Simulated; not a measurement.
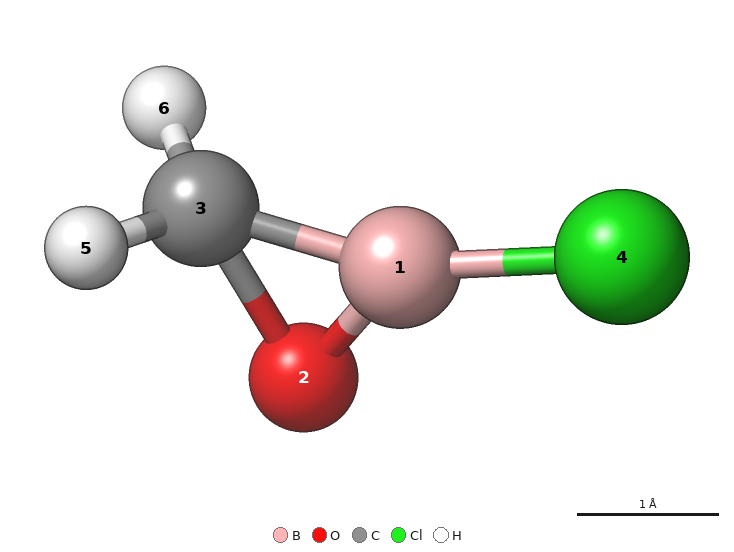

Numbered structure. The geometry was computed by an optimisation with PBE0-D4/def2-TZVP.

Give the bond lengths.

```csv
bond,length (Å)
B1–O2,1.325
B1–C3,1.503
B1–Cl4,1.716
O2–C3,1.515
C3–H5,1.086
C3–H6,1.086
```

Time and hardware: the PBE0-D4/def2-TZVP relaxation behind this (6 atoms in its input) took 9 s of wall time on 4 threads of Arm Neoverse V2. The host was shared, and the program was a development build.
